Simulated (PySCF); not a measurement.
C6H15NSi

```
atom    x (Å)    y (Å)    z (Å)
   N  -2.7186   0.4539   0.4159
   C  -2.1235  -0.3354  -0.6461
   C  -0.5918  -0.3083  -0.5956
   C  -0.0799  -0.9321   0.7092
   C   1.4322  -1.1427   0.7904
   C   2.2403   0.1596   0.8114
  Si   1.8132   1.2003  -0.7019
   C  -0.0625   1.1149  -0.8242
   H  -2.7025  -0.0541   1.2970
   H  -3.6955   0.6505   0.2165
   H  -2.4553  -1.3966  -0.6568
   H  -2.4410   0.0954  -1.6102
   H  -0.2427  -0.9533  -1.4250
   H  -0.5788  -1.9075   0.8462
   H  -0.3983  -0.2964   1.5561
   H   1.7517  -1.7640  -0.0667
   H   1.6607  -1.7380   1.6910
   H   1.9882   0.7413   1.7162
   H   3.3215  -0.0470   0.8647
   H   2.4402   0.5876  -1.9206
   H   2.3118   2.6081  -0.5874
   H  -0.4074   1.4959  -1.8004
   H  -0.5122   1.7755  -0.0624
```

Geometry: PBE0-D3(BJ)/def2-SVP.

Level of theory: B3LYP/def2-SVPD, SCF density, gas phase in PySCF.

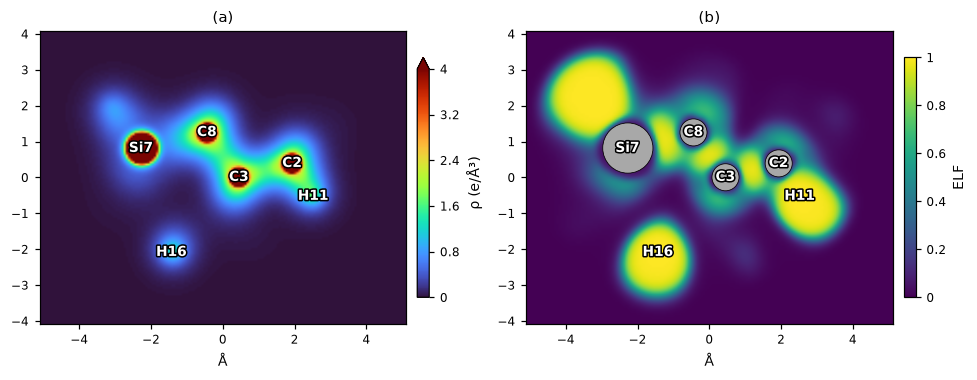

Figure 1. (a) total electron density; (b) electron localisation function on the plane of atoms C2, C3 and C8. Grey discs cover the atomic cores in the ELF map.

**Read the bonding off the picture.**

Atoms in the plane: C, Si and H.
C–C (1.53 Å): ρ at the midpoint is about 1.7 e/Å³; the ELF peaks at about 0.95 between the atoms: localised, covalent bonding.
C–Si (1.88 Å): ρ is about 0.96 e/Å³ halfway; the ELF peaks at about 0.95 between the atoms: a shared electron pair.
C–H (1.11 Å): ρ at the midpoint is about 1.9 e/Å³; the ELF climbs to about 1 towards the hydrogen, as it does in any bond to H; an ordinary covalent bond to hydrogen.

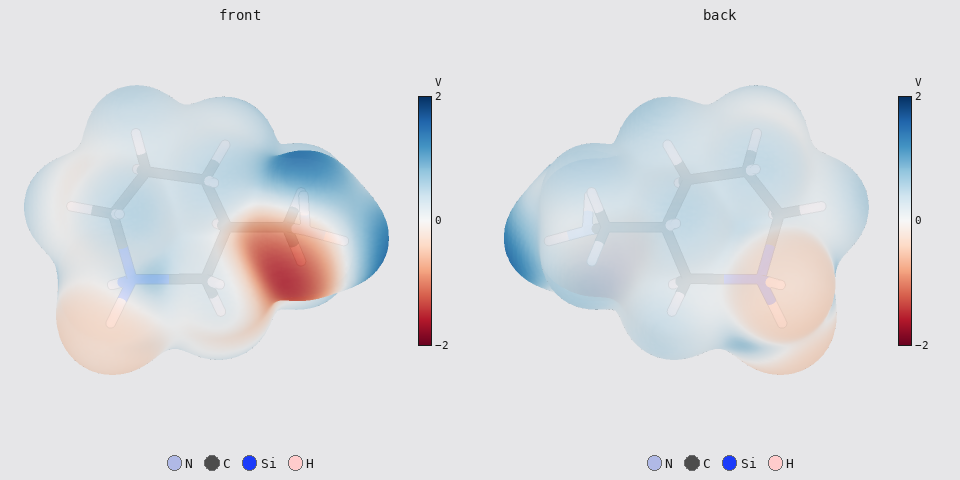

Figure 2. The molecular electrostatic potential painted on the density surface at 0.002 e/bohr³, seen from the front and from behind; red is negative and blue positive.

**Describe the electrostatic potential map.**

The most negative region (about −1.5 V) lies over N1, the most positive (about +1.4 V) over H9 and H10. N1 is a likely acceptor of a hydrogen bond.

**What dipole moment does the calculation give?**

Its dipole moment is 1.98 D.

Timing: the TDDFT B3LYP/def2-SVPD run behind this (23 atoms in its input) took 12 min of wall time on one thread of Arm Neoverse N1, with a peak memory of 1.2 GiB. The host was shared with other jobs.
